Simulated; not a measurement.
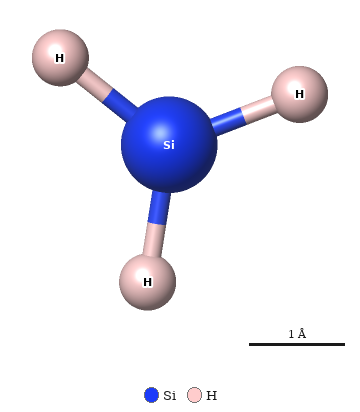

Fig. 1: The input geometry (ball-and-stick view, seen on its broad side). Bond lengths as drawn: H–Si 1.47 Å.

Geometry relaxation of SiH$_{3}$ (charge +1)

- system: SiH$_{3}$, charge +1, SMILES [SiH3+]
- method: CCSD(T)/def2-SVPD, RHF

The geometry comes from this level: PBE0-D4/def2-TZVP.

The input
```yaml
crystal:
  periodic: [false, false, false]
  atoms:
    - {symbol: Si, position_ang: [-0.000000, -0.000000, 0.000000]}
    - {symbol: H, position_ang: [0.686900, 0.675400, 1.113000]}
    - {symbol: H, position_ang: [-0.118400, -1.467200, -0.009900]}
    - {symbol: H, position_ang: [-0.568500, 0.791700, -1.103100]}
basis:
  gaussian:
    orbitals: def2-SVPD
    fitting:
      mean_field: def2-universal-jkfit
      correlation: def2-SVP-rifit.json
total_charge: 1
hamiltonian:
  pseudopotentials:
    relativity: none
correlation:
  method: ccsd_t
  electrons: all
scf:
  lower_state_search: light
relax: {}
```

Run on 1 thread of Arm Neoverse V2, 128 GiB of memory available, shared host.

Command:
```bash
dft run in.yaml --threads 1 --pin off --max-ram 2610MiB --events-out events.jsonl --progress --plain --runs-dir runs
```

The program's output
```
The last accepted step is kept in runs//last_step.txt (removed where the run ends without a failure and the disk answers)
Functional definition: HF
  name "HF"
  exchange = exact_x
  correlation = 0
182 factors; integrals over basis functions are off by at most 3.7e-1 eV
104 factors; integrals over basis functions are off by at most 7.2e0 eV
mean field evaluation 1: about -7897.9863 eV, gradient 7.9e0 eV
mean field evaluation 2: about -7898.3002 eV, gradient 2.0e0 eV
mean field evaluation 4: about -7898.3246 eV, gradient 2.0e-1 eV
mean field evaluation 8: about -7897.9863 eV, gradient 7.9e0 eV
mean field -7898.32482354 eV, -290.2580835881 hartree, gradient 2.1e-6 eV, S^2 0.000000; 0 other end points of the search recorded, 0 dependent functions left out
reference -7898.32482354 eV, -290.2580835881 hartree; 8, 8 occupied and 40, 40 virtual orbitals, 104 factors
second order -2.61099094 eV of doubles, -0.00000000 eV of singles
cycle   1  -3.09683202 eV  change   -4.9e-1 eV  update   4.9e-2
cycle   2  -3.28364207 eV  change   -1.9e-1 eV  update   1.7e-2
cycle   3  -3.28523151 eV  change   -1.6e-3 eV  update   3.3e-3
cycle   4  -3.28554234 eV  change   -3.1e-4 eV  update   8.8e-4
cycle   5  -3.28547395 eV  change    6.8e-5 eV  update   2.6e-4
cycle   6  -3.28543123 eV  change    4.3e-5 eV  update   5.7e-5
cycle   7  -3.28545408 eV  change   -2.3e-5 eV  update   1.4e-5
cycle   8  -3.28545314 eV  change    9.4e-7 eV  update   4.2e-6
perturbative correction -0.05317896 eV, -0.0019542906 hartree
the calculation of the forces begins
relax step   1: F+E_penalty+E_count = -7901.66345563 eV  Δ(F+E_penalty+E_count) = +0.000e0 eV  max|allowed force component| = 7.989e-2 eV/Å  Δτ_max = 0.0000 Å  (37 SCF iters, accepted)
these checks for a lower state are left out or cut short: starts, cluster_reference, orbital_swaps, neighbouring_geometries, increment
182 factors; integrals over basis functions are off by at most 3.7e-1 eV
104 factors; integrals over basis functions are off by at most 7.2e0 eV
mean field evaluation 16: about -7898.3265 eV, gradient 1.9e-6 eV
mean field -7898.32647747 eV, -290.2581443690 hartree, gradient 1.9e-6 eV, S^2 0.000000; 0 other end points of the search recorded, 0 dependent functions left out
reference -7898.32647747 eV, -290.2581443690 hartree; 8, 8 occupied and 40, 40 virtual orbitals, 104 factors
second order -2.61070428 eV of doubles, -0.00000000 eV of singles
cycle   1  -3.09634529 eV  change   -4.9e-1 eV  update   4.9e-2
cycle   2  -3.28271098 eV  change   -1.9e-1 eV  update   1.7e-2
cycle   3  -3.28425854 eV  change   -1.5e-3 eV  update   3.3e-3
cycle   4  -3.28456273 eV  change   -3.0e-4 eV  update   8.7e-4
cycle   5  -3.28449470 eV  change    6.8e-5 eV  update   2.6e-4
cycle   6  -3.28445277 eV  change    4.2e-5 eV  update   5.6e-5
cycle   7  -3.28447527 eV  change   -2.3e-5 eV  update   1.4e-5
cycle   8  -3.28447428 eV  change    9.9e-7 eV  update   4.2e-6
perturbative correction -0.05296378 eV, -0.0019463831 hartree
the calculation of the forces begins
relax step   2: F+E_penalty+E_count = -7901.66391553 eV  Δ(F+E_penalty+E_count) = -4.599e-4 eV  max|allowed force component| = 1.868e-2 eV/Å  Δτ_max = 0.0031 Å  (25 SCF iters, accepted)
these checks for a lower state are left out or cut short: starts, cluster_reference, orbital_swaps, neighbouring_geometries, increment
182 factors; integrals over basis functions are off by at most 3.7e-1 eV
104 factors; integrals over basis functions are off by at most 7.2e0 eV
mean field -7898.32685973 eV, -290.2581584167 hartree, gradient 6.6e-6 eV, S^2 0.000000; 0 other end points of the search recorded, 0 dependent functions left out
reference -7898.32685973 eV, -290.2581584167 hartree; 8, 8 occupied and 40, 40 virtual orbitals, 104 factors
second order -2.61062044 eV of doubles, -0.00000000 eV of singles
cycle   1  -3.09620180 eV  change   -4.9e-1 eV  update   4.9e-2
cycle   2  -3.28243399 eV  change   -1.9e-1 eV  update   1.7e-2
cycle   3  -3.28396892 eV  change   -1.5e-3 eV  update   3.2e-3
cycle   4  -3.28427118 eV  change   -3.0e-4 eV  update   8.7e-4
cycle   5  -3.28420309 eV  change    6.8e-5 eV  update   2.6e-4
cycle   6  -3.28416138 eV  change    4.2e-5 eV  update   5.6e-5
cycle   7  -3.28418402 eV  change   -2.3e-5 eV  update   1.4e-5
cycle   8  -3.28418303 eV  change    1.0e-6 eV  update   4.2e-6
perturbative correction -0.05289900 eV, -0.0019440025 hartree
the calculation of the forces begins
relax step   3: F+E_penalty+E_count = -7901.66394176 eV  Δ(F+E_penalty+E_count) = -2.622e-5 eV  max|allowed force component| = 5.836e-5 eV/Å  Δτ_max = 0.0009 Å  (22 SCF iters, accepted)
182 factors; integrals over basis functions are off by at most 3.7e-1 eV
104 factors; integrals over basis functions are off by at most 7.2e0 eV
mean field evaluation 32: about -7898.3266 eV, gradient 2.0e-1 eV
mean field -7898.32685973 eV, -290.2581584167 hartree, gradient 6.6e-6 eV, S^2 0.000000; 1 other end points of the search recorded, 0 dependent functions left out
reference -7898.32685973 eV, -290.2581584167 hartree; 8, 8 occupied and 40, 40 virtual orbitals, 104 factors
second order -2.61062044 eV of doubles, -0.00000000 eV of singles
cycle   1  -3.09620180 eV  change   -4.9e-1 eV  update   4.9e-2
cycle   2  -3.28243399 eV  change   -1.9e-1 eV  update   1.7e-2
cycle   3  -3.28396892 eV  change   -1.5e-3 eV  update   3.2e-3
cycle   4  -3.28427118 eV  change   -3.0e-4 eV  update   8.7e-4
cycle   5  -3.28420309 eV  change    6.8e-5 eV  update   2.6e-4
cycle   6  -3.28416138 eV  change    4.2e-5 eV  update   5.6e-5
cycle   7  -3.28418402 eV  change   -2.3e-5 eV  update   1.4e-5
cycle   8  -3.28418303 eV  change    1.0e-6 eV  update   4.2e-6
```

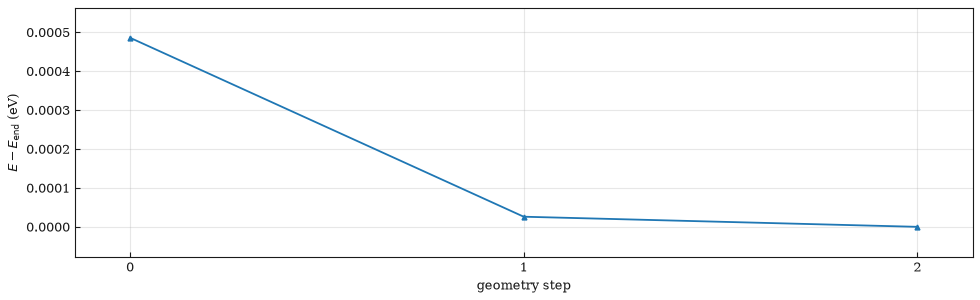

Fig. 2: Progress of the relaxation, step by step (the first geometry is step 0 here and step 1 in the log). The energy falls by next to nothing (0.0 eV) in 2 geometry steps. The largest force component goes from 0.08 to under 0.0001 eV/Å. The largest moves after the best rigid fit, 0.004 Å, are those of H2, H3 and H4. Si stays in place. Distances before and after: Si1–H2 1.472 → 1.468 Å. (Atoms are counted from 1 in the order of the input.)

```
perturbative correction -0.05289900 eV, -0.0019440025 hartree
the calculation of the forces begins
Total energy: -7901.66394176 eV, -290.3807939193 hartree
Atom 0 at    -0.000001    -0.000025     0.000001 Å, force     0.000000     0.000000     0.000001 eV/Å
Atom 1 at     0.685009     0.673583     1.109930 Å, force     0.000027     0.000026     0.000043 eV/Å
Atom 2 at    -0.118083    -1.463202    -0.009883 Å, force    -0.000004    -0.000058     0.000000 eV/Å
Atom 3 at    -0.566925     0.789544    -1.100048 Å, force    -0.000022     0.000032    -0.000044 eV/Å
Dipole moment:     0.000000     0.000000     0.000000 e Å
```

Trajectory as extended XYZ (Å, eV, eV/Å), 3 frames, from step=1 to step=3
```
4
Properties=species:S:1:pos:R:3:forces:R:3 step=1 energy=-7901.66346
Si    0.0000    0.0000    0.0000   -0.0001  -0.0003  -0.0002
H     0.6869    0.6754    1.1130   -0.0374  -0.0365  -0.0606
H    -0.1184   -1.4672   -0.0099    0.0064   0.0799   0.0005
H    -0.5685    0.7917   -1.1031    0.0311  -0.0431   0.0602
4
Properties=species:S:1:pos:R:3:forces:R:3 step=2 energy=-7901.66392
Si    0.0000    0.0000    0.0000    0.0000   0.0000   0.0000
H     0.6854    0.6740    1.1106   -0.0087  -0.0086  -0.0141
H    -0.1182   -1.4641   -0.0099    0.0015   0.0187   0.0001
H    -0.5673    0.7900   -1.1008    0.0072  -0.0101   0.0140
4
Properties=species:S:1:pos:R:3:forces:R:3 step=3 energy=-7901.66394
Si    0.0000    0.0000    0.0000    0.0000   0.0000   0.0000
H     0.6850    0.6736    1.1099    0.0000   0.0000   0.0000
H    -0.1181   -1.4632   -0.0099    0.0000  -0.0001   0.0000
H    -0.5669    0.7895   -1.1000    0.0000   0.0000   0.0000
```

Summary

- outcome: converged
- total energy: −290.380794 hartree
- SCF energy: −290.258158 hartree
- MP2 energy: −290.354097 hartree
- CCSD energy: −290.378850 hartree
- correlation energy: −0.122636 hartree
- (T) correction: −0.001944 hartree
- basis functions: 48
- largest force: 0.000 eV/Å
- T1 diagnostic: 0.005
- SCF solution under orbital rotations: stable
- wall time: 5.4 s
- peak memory: 0.12 GiB
